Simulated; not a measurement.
# Barriers and T(E) in Si/CoSi2, part 4 of 5

Wanted: barrier heights, local density of states and T(E) for Si/CoSi2. The semiconductor is Si diamond(111), undoped, with its far face capped by hydrogen, and the metal is CoSi2 fluorite(111) turned by 180 degrees (type B), in direct contact. After relaxation the nearest pair at the metal is Si–Si at 2.39 Å, along the normal. The common net has a side of 3.868 Å, which strains the semiconductor by +0.0 % and the metal by +2.1 %, against typed lattice constants near PBE's. The first steps treat the bulk crystals alone.

PBE DFT, plane waves, PAW files (the session's first sound run).

So far. Step 4 (Relaxing the interfaces): The largest force component on a free atom ends at 0.0034 eV/Å. At one or more of this run's solves the program warned of density in the dipole ramp over its bound, where dipole, forces and levels can be off. Step 5 (The contact's transmission, atomic planes in the …): The semiconductor's channels close between -0.25 and +0.40 eV. In the worse lead the potential repeats within 12 meV, which the program lets pass.

### Step 6. T(E) from the semiconductor into the metal, atomic planes in the barrier 10, gap between the electrodes 18.18 Å

Level of this step: PBE DFT, plane waves, PAW files; ballistic transmission by layer matching between semi-infinite leads.

System of this step: Si/CoSi2. The cell holds 58 atoms: 48 Si, 9 Co and 1 H. Cell: a = 3.868 Å, b = 3.868 Å, c = 102.559 Å, α = 90.0°, β = 90.0°, γ = 120.0°. Regions: left electrode, 20 atoms (20 Si); barrier, 10 atoms (10 Si); right electrode, 27 atoms (18 Si and 9 Co). Vacuum lies along c.

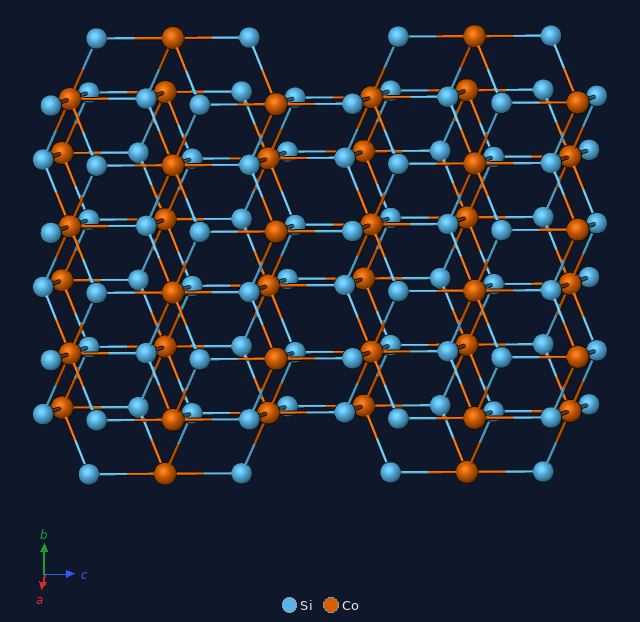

The cell of this step (silicon blue, cobalt orange, hydrogen green). Drawn is a stretch of 17 Å of the 75 Å that the atoms span along c, seen along the normal of the bc plane, with neighbouring cells across it.

More semiconductor under the metal, by copies of a relaxed pair of planes.

File input.yaml:

```yaml
crystal:
  lattice:
    - [3.868, 0.0, 0.0]
    - [-1.934, 3.3497862618, 0.0]
    - [0.0, 0.0, 102.5591664004]
  atoms:
    - { symbol: Si, position: [0.66666667, 0.33333333, 0.1511322736] }
    - { symbol: Si, position: [0.0, 0.0, 0.158830352] }
    - { symbol: Si, position: [0.0, 0.0, 0.1819245872] }
    - { symbol: Si, position: [0.33333333, 0.66666667, 0.1896226656] }
    - { symbol: Si, position: [0.33333333, 0.66666667, 0.2127169008] }
    - { symbol: Si, position: [0.66666667, 0.33333333, 0.2204149792] }
    - { symbol: Si, position: [0.66666667, 0.33333333, 0.2435092143] }
    - { symbol: Si, position: [0.0, 0.0, 0.2512072927] }
    - { symbol: Si, position: [0.0, 0.0, 0.2743015279] }
    - { symbol: Si, position: [0.33333333, 0.66666667, 0.2819996063] }
    - { symbol: Si, position: [0.33333333, 0.66666667, 0.3050938415] }
    - { symbol: Si, position: [0.66666667, 0.33333333, 0.3127919198] }
    - { symbol: Si, position: [0.66666667, 0.33333333, 0.335886155] }
    - { symbol: Si, position: [0.0, 0.0, 0.3435842334] }
    - { symbol: Si, position: [0.0, 0.0, 0.3666784686] }
    - { symbol: Si, position: [0.33333333, 0.66666667, 0.374376547] }
    - { symbol: Si, position: [0.33333333, 0.66666667, 0.3974707821] }
    - { symbol: Si, position: [0.66666667, 0.33333333, 0.4051688605] }
    - { symbol: Si, position: [0.66666667, 0.33333333, 0.428254415] }
    - { symbol: Si, position: [0.0, 0.0, 0.4359474407] }
    - { symbol: Si, position: [0.0, 0.0, 0.4590412279] }
    - { symbol: Si, position: [0.33333333, 0.66666667, 0.4667289367] }
    - { symbol: Si, position: [0.33333333, 0.66666667, 0.4898251453] }
    - { symbol: Si, position: [0.66666667, 0.33333333, 0.4975102167] }
    - { symbol: Si, position: [0.66666667, 0.33333333, 0.5206461174] }
    - { symbol: Si, position: [0.0, 0.0, 0.5283311887] }
    - { symbol: Si, position: [0.0, 0.0, 0.5514670895] }
    - { symbol: Si, position: [0.33333333, 0.66666667, 0.5591521608] }
    - { symbol: Si, position: [0.33333333, 0.66666667, 0.5822880616] }
    - { symbol: Si, position: [0.66666667, 0.33333333, 0.589962843] }
    - { symbol: Si, position: [0.66666667, 0.33333333, 0.6132526002] }
    - { symbol: Co, position: [0.33333333, 0.66666667, 0.6193668265] }
    - { symbol: Si, position: [0.0, 0.0, 0.6253896495] }
    - { symbol: Si, position: [0.33333333, 0.66666667, 0.640843885] }
    - { symbol: Co, position: [0.0, 0.0, 0.6479982536] }
    - { symbol: Si, position: [0.66666667, 0.33333333, 0.6551526221] }
    - { symbol: Si, position: [0.0, 0.0, 0.6706068576] }
    - { symbol: Co, position: [0.66666667, 0.33333333, 0.6777612262] }
    - { symbol: Si, position: [0.33333333, 0.66666667, 0.6849155947] }
    - { symbol: Si, position: [0.66666667, 0.33333333, 0.7003698302] }
    - { symbol: Co, position: [0.33333333, 0.66666667, 0.7075241987] }
    - { symbol: Si, position: [0.0, 0.0, 0.7146785673] }
    - { symbol: Si, position: [0.33333333, 0.66666667, 0.7301328028] }
    - { symbol: Co, position: [0.0, 0.0, 0.7372871713] }
    - { symbol: Si, position: [0.66666667, 0.33333333, 0.7444415399] }
    - { symbol: Si, position: [0.0, 0.0, 0.7598957754] }
    - { symbol: Co, position: [0.66666667, 0.33333333, 0.7670501439] }
    - { symbol: Si, position: [0.33333333, 0.66666667, 0.7742045125] }
    - { symbol: Si, position: [0.66666667, 0.33333333, 0.789658748] }
    - { symbol: Co, position: [0.33333333, 0.66666667, 0.7968131165] }
    - { symbol: Si, position: [0.0, 0.0, 0.8039674851] }
    - { symbol: Si, position: [0.33333333, 0.66666667, 0.8194217206] }
    - { symbol: Co, position: [0.0, 0.0, 0.8265760891] }
    - { symbol: Si, position: [0.66666667, 0.33333333, 0.8337304577] }
    - { symbol: Si, position: [0.0, 0.0, 0.8491846931] }
    - { symbol: Co, position: [0.66666667, 0.33333333, 0.8563390617] }
    - { symbol: Si, position: [0.33333333, 0.66666667, 0.8634934303] }
    - { symbol: H, position: [0.66666667, 0.33333333, 0.1365065697] }
kpoints:
  mp_grid: { grid: [8, 8, 1] }
scf:
  occupations: { method: fermi_dirac, width: 0.1 }
  max_iter: 150
hamiltonian:
  xc: pbe
efield:
  axis: 3
  dipole_correction: true
output:
  transmission:
    kmesh: [12, 12]
    e_range: [-2.5, 2.5]
    de: 0.05
    leads: [[8, 10], [43, 46]]
  dos: { projected: true, e_range: [-6, 5], de: 0.05 }
  write_potential: true
  write_density: true
  volumetric_format: npy
```

Command:

```
dft run input.yaml --threads 8 --pin off --max-ram 24576MiB --backend cpu --events-out ev --progress --plain --runs-dir out
```

Numbers of over 12 decimals in the logs are rounded to 6 here.

Output:

```text
[...]
Crystal: 58 atoms, lattice volume = 1328.856 Å³
Basis set: ecut = 420 eV, 26203 PW (Γ)
Bands: 231, of which v1, the nominal top of the filled ones, is band 173 counted from 1 (172 counted from 0)
Symmetry: 6 space group operations
[...]
k-points: 10 of 64 (time reversal used)
[...]
SCF iter   1: F=—  HF=-76680.726295 eV  |F-HF|=—  |Δ(HF+E_count)|=         —  Δρ=6.31e-3  dr2=1.28e1  ethr=1.77e-3  p=-0.068 e·Å  D=-9.32e-3 V/Å  ΔV_dip=0.96 eV  dr2_dipole=4.26e-1  V_vac-E_F(+/−)=4.62/3.67 eV  ⟨swp⟩=9.5  Hψ=12677  notcnv=0  defer=84
[...]
SCF iter  17: F=-76680.636100 eV  HF=-76680.636100 eV  |F-HF|=4.87e-8  |Δ(HF+E_count)|=   3.58e-7  Δρ=1.17e-6  dr2=5.36e-8  ethr=2.89e-11  p=-0.043 e·Å  D=-5.80e-3 V/Å  ΔV_dip=0.59 eV  dr2_dipole=3.56e-11  V_vac-E_F(+/−)=4.96/4.37 eV  ⟨swp⟩=17.8  Hψ=10711  notcnv=0
SCF 1 converged in 17 iterations: F = -76680.636100 eV  dr2 = 5.36e-8
[...]
transmission: 146 of 1387 steps passed
transmission: 279 of 1387 steps passed
[...]
transmission: 1387 of 1387 steps passed
[...]
SCF converged after 17 iterations
Free energy (F): -76680.636100 eV
[...]
Internal energy: -76680.247188 eV  (E = F + TS)
E sigma→0 (E₀):  -76680.441644 eV
Entropy (-TS):   -0.388912 eV (-6.705 meV/atom)
Fermi energy:    4.966731 eV
Dipole field:    D = -0.005804 V/Å  (p = -0.042624 e·Å, saw-weighted, corrected)
Work function:   Φ+ = 4.9602 eV   Φ− = 4.3650 eV
[...]
--- Band table (eV; the first three rows and the last of 10) ---
  k-point 0: bands = [... 169 lower, 6.1692, 6.1706, 6.2143, 6.2637, 6.3085, 6.3433, 6.3953, 6.4642, ... 54 higher]
  k-point 1: bands = [... 169 lower, 5.7906, 5.8556, 6.0792, 6.2405, 6.4098, 6.4464, 6.5114, 6.6105, ... 54 higher]
  k-point 2: bands = [... 169 lower, 4.8601, 4.8736, 5.1844, 5.4545, 5.5036, 5.7935, 5.8589, 5.9075, ... 54 higher]
  k-point 9: bands = [... 169 lower, 4.1443, 4.2777, 4.4077, 4.5027, 4.5109, 4.5458, 4.5543, 5.0387, ... 54 higher]
--- Transmission ---
  basis      : 121 plane waves across, 73 finite elements along
  points     : 19, standing for a mesh of 12 x 12
[...]
channels       : 0.000000e0 a spin
[...]
slowest decay  : 0.0756 /Å at (0.0000, 0.0000)
[...]
channels       : 1.270833e0 a spin
[...]
slowest decay  : 0.0671 /Å at (0.4167, 0.0833)
  junction   : crystal 0 to crystal 1, 39.19 to 74.09 Å
    transmission   : 0.000000e0 a spin
[...]
```

Wall time 4.4 min (8 threads of Arm Neoverse V2, shared host); peak memory 11 GiB.

This step gave:

| Quantity | Value |
| --- | --- |
| free energy | -76680.6361 eV |
| Fermi energy | 4.967 eV |
| potential step in the lower lead | 9 meV |
| work function, lower face | 4.365 eV |
| dipole moment | -0.04262 e·Å |
| dipole field | -0.005804 V/Å |

One spin. Table of transmission, zone mean by energy, zero at the Fermi level:

| energy (eV) | transmission, zone mean |
| --- | --- |
| -2.5000 | 0.678 |
| -2.2500 | 0.691 |
| -2.0000 | 0.711 |
| -1.8500 | 0.762 |
| -1.7500 | 0.740 |
| -1.5000 | 0.847 |
| -1.2500 | 0.337 |
| -1.0000 | 0.226 |
| -0.9500 | 0.258 |
| -0.7500 | 0.158 |
| -0.5000 | 0.0634 |
| -0.2500 | 0 |
| 0.0000 | 0 |
| 0.2500 | 0 |
| 0.5000 | 0.00767 |
| 0.7500 | 0.0386 |
| 1.0000 | 0.0635 |
| 1.2500 | 0.114 |
| 1.5000 | 0.131 |
| 1.7500 | 0.308 |
| 2.0000 | 0.461 |
| 2.2500 | 0.791 |
| 2.5000 | 1.03 |

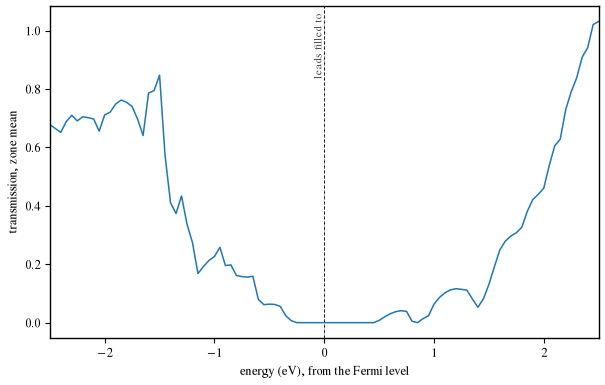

Transmission, zone mean against energy.

One spin. Open channels, zone mean against energy, zero at the Fermi level:

| energy (eV) | lower lead | upper lead |
| --- | --- | --- |
| -2.5000 | 1.63 | 1.40 |
| -2.2500 | 1.72 | 1.23 |
| -2.0000 | 1.59 | 1.55 |
| -1.7500 | 1.30 | 1.92 |
| -1.5000 | 1.22 | 1.90 |
| -1.2500 | 0.854 | 1.42 |
| -1.0000 | 0.562 | 1.63 |
| -0.7500 | 0.312 | 1.88 |
| -0.5000 | 0.146 | 1.79 |
| -0.2500 | 0 | 1.62 |
| 0.0000 | 0 | 1.27 |
| 0.2500 | 0 | 1.15 |
| 0.5000 | 0.125 | 0.986 |
| 0.7500 | 0.333 | 0.736 |
| 1.0000 | 0.583 | 0.597 |
| 1.2500 | 0.861 | 0.514 |
| 1.5000 | 1.36 | 0.715 |
| 1.7500 | 1.74 | 0.924 |
| 2.0000 | 2.15 | 1.22 |
| 2.2500 | 2.28 | 1.62 |
| 2.5000 | 2.03 | 1.83 |

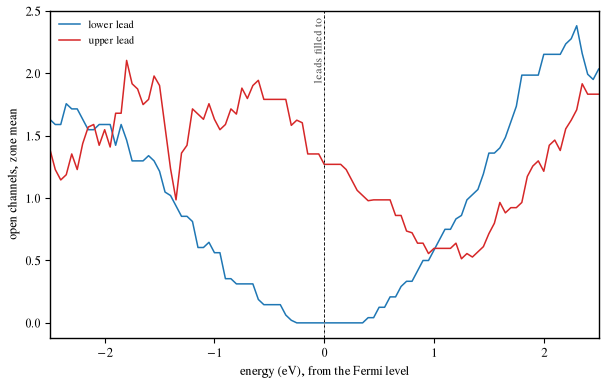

Open channels, zone mean against energy.

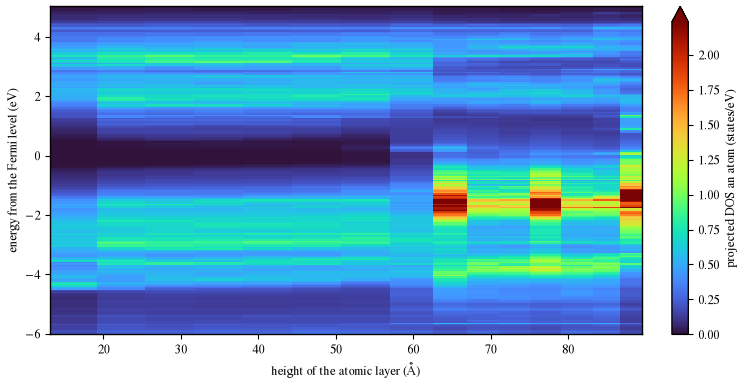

Projected DOS an atom over height of the atomic layer and energy from the Fermi level. Layers: H Si Si Si Si Si Si Si Si Si Si Si Si Si Si Si Si Si Si Si Si Si Si Si Si Si Si Si Si Si Si Si Co Si Si Co Si Si Co Si Si Co Si Si Co Si Si Co Si Si Co Si Si Co Si Si Co Si; projections on atoms miss part of the total, and the computed bands can run out at the top of the range; a column is the mean of 4 neighbouring layers, the last of those left over.

The semiconductor's channels close between -0.30 and +0.40 eV. In the worse lead the potential repeats within 9 meV, which the program lets pass.

[end of part 4 of 5]

[Logs are printed without paths, hosts, clocks, repeated set-up lines and the standing remarks that a program may print on its own settings, such as how far it seeks lower states.]

[Hosts, paths, dates, database ids (printed as entryN), source tags and the programs' standing remarks are cut or masked in the printed files.]
